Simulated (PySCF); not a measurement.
# BClFH₃O₄Si (SMILES OB(O)O[Si](O)(F)Cl): what the fields show

The calculation's input:

```
{"job": {"kind": "nmr", "xc": "PBE0", "basis": "pcSseg-1"}, "charge": 0, "multiplicity": 1}
Si     0.383885    -0.840653    -1.316812
F      1.943434    -1.042497    -1.641923
Cl    -0.574768    -2.503570    -1.981593
O      0.241952    -0.756890     0.325853
B     -0.125309     0.292422     1.121574
O     -0.429605     1.493590     0.532538
O     -0.195584     0.169883     2.468771
O     -0.200779     0.495779    -2.034724
H     -0.680893     2.168270     1.171610
H      0.044052    -0.715046     2.762702
H     -0.373946     1.209205    -1.397940
```

Launched as:

```sh
OMP_NUM_THREADS=1 python cluster_run.py task.json out
```

Geometry: PBE0-D3(BJ)/def2-SVP.

Level of theory: PBE0/pcSseg-1, SCF density, gas phase, non-relativistic (PySCF).

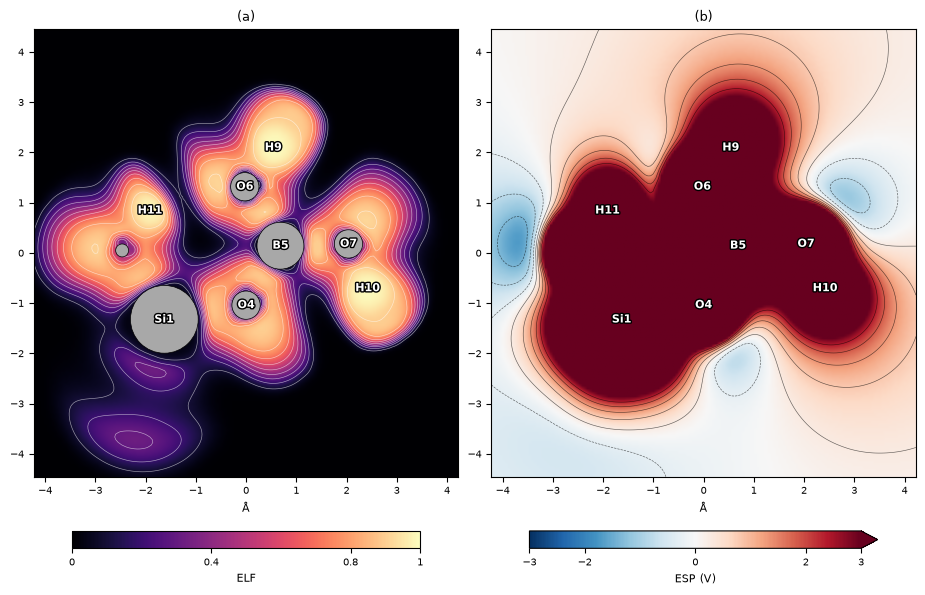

Figure 1. (a) ELF; (b) molecular electrostatic potential on the plane of atoms B5, O6 and H9. Grey discs cover the atomic cores in the ELF map.

Q: Read the bonding off the picture.

A: The section cuts through Si, O, B and H sites. B–O (1.35 Å): the ELF peaks at about 0.90 between the atoms; a polar covalent bond. Si–O (1.65 Å): the ELF peaks at about 0.85 between the atoms: a shared but strongly polarised pair. O–H (0.96 Å): the ELF climbs to about 1 towards the hydrogen, as it does in any bond to H: a covalent bond by its length. The ELF also peaks beside O4, O8 and O7, away from the bonds: lone-pair regions. In this plane, outside the dense part of the molecule, the potential is most negative (−1.7 V) near O8, which lies off the plane.

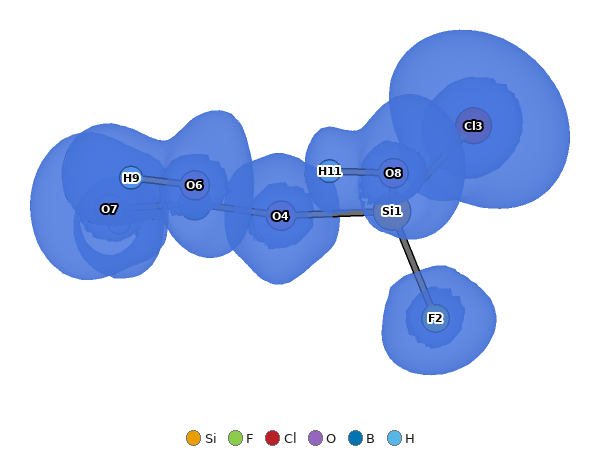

Figure 2. Isosurface of the ELF at 0.75 (blue), seen from one side. Only the valence region is drawn (cores and ρ < 0.01 e/Å³ removed).

Q: Where are the electrons localised?

A: The ELF exceeds this value in one region on Cl in which the atom's valence shell and bonds are merged, one region on O in which the atom's valence shell and bonds are merged, one region wrapped around F (its lone pairs, merged into a ring or cap) and three joined regions spread over several atoms (H, O), in which their bonds and any lone pairs are merged. Along the contacts the grid gives the following. Si–F (1.61 Å): the ELF peaks at about 0.85 in the valence shell of F, 0.6 Å from its nucleus, and is about 0.50 at the midpoint.

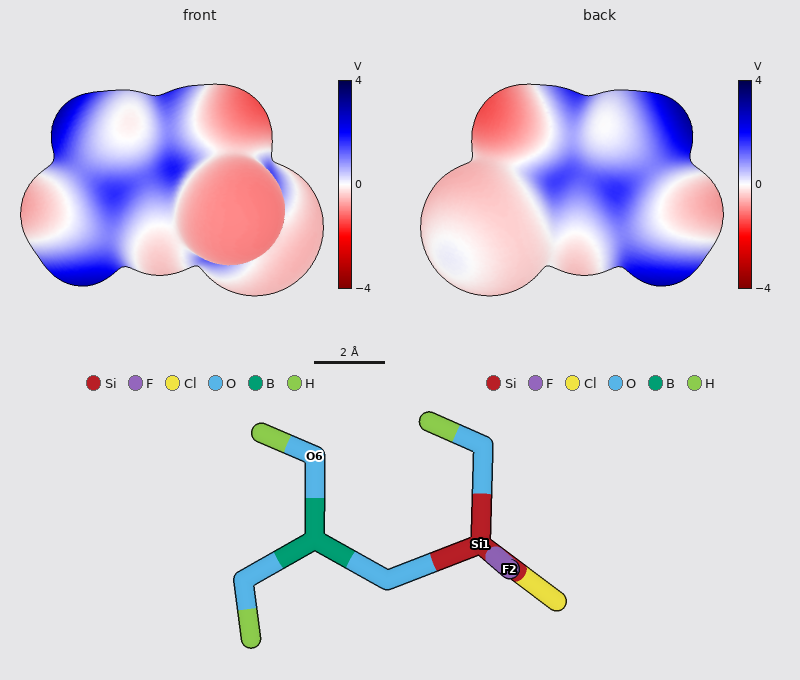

Figure 3. The molecular electrostatic potential painted on the density surface at 0.002 e/bohr³, seen from the front and from behind; the colour scale runs from red (negative) to blue (positive). The bare structure is drawn below in the same view.

Q: Describe the electrostatic potential map.

A: The most negative region (about −1.3 V, or −30 kcal/mol for a unit charge) lies over O8, the most positive (about +3.0 V, or +69 kcal/mol for a unit charge) over H9. O8 is a likely acceptor of a hydrogen bond.

Time and hardware: the PBE0/pcSseg-1 NMR shielding run behind this (11 atoms in its input) took 17 s on one thread of Intel Xeon 6975P-C, with a peak memory of 0.91 GiB. The host was shared with other jobs, which can slow a run.
